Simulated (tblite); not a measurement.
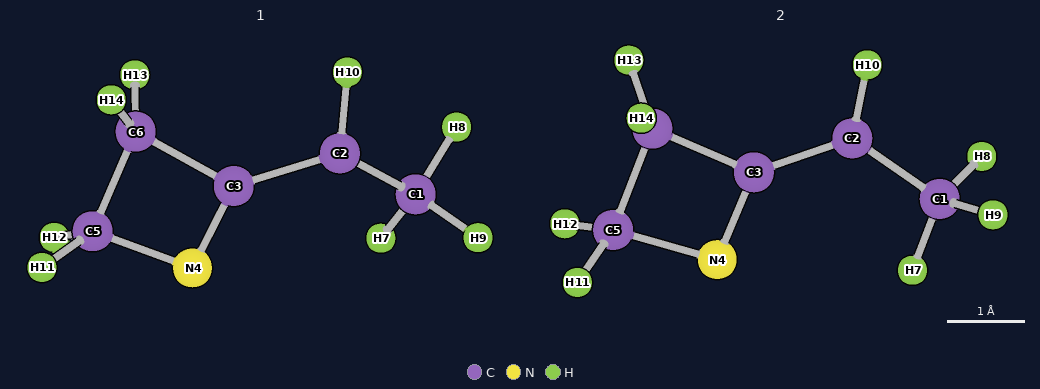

Two geometries of C5H8N (multiplicity 2), drawn at one scale. One is the start of a relaxation, the other its converged end. The picture is a ball-and-stick view, seen from a free direction.

The calculation used GFN2-xTB geometry optimisation, gas phase (tblite). 

**Which geometry has the lower energy?**

Structure 2 is the relaxed one. The energy falls by 27.4 kcal/mol in 75 geometry steps. The largest move after the best rigid fit is that of H7, 0.65 Å. Largest moves by element: H 0.65 Å, C 0.47 Å, N 0.46 Å. Among the contacts that change: C2–C3 1.478 → 1.369 Å, C3–N4 1.244 → 1.339 Å, C5–C6 1.466 → 1.542 Å, N4–C5 1.396 → 1.458 Å. Bond angles that change, for instance: C1–C2–C3 114.0° → 122.4°, C3–C6–H13 109.4° → 115.6°, C3–C2–H10 113.7° → 119.1°.

The GFN2-xTB geometry optimisation behind this (14 atoms in its input) needed 0.33 s of wall time on one thread of Arm Neoverse V1, with a peak memory of 0.18 GiB. The host was shared, so the time is rough.
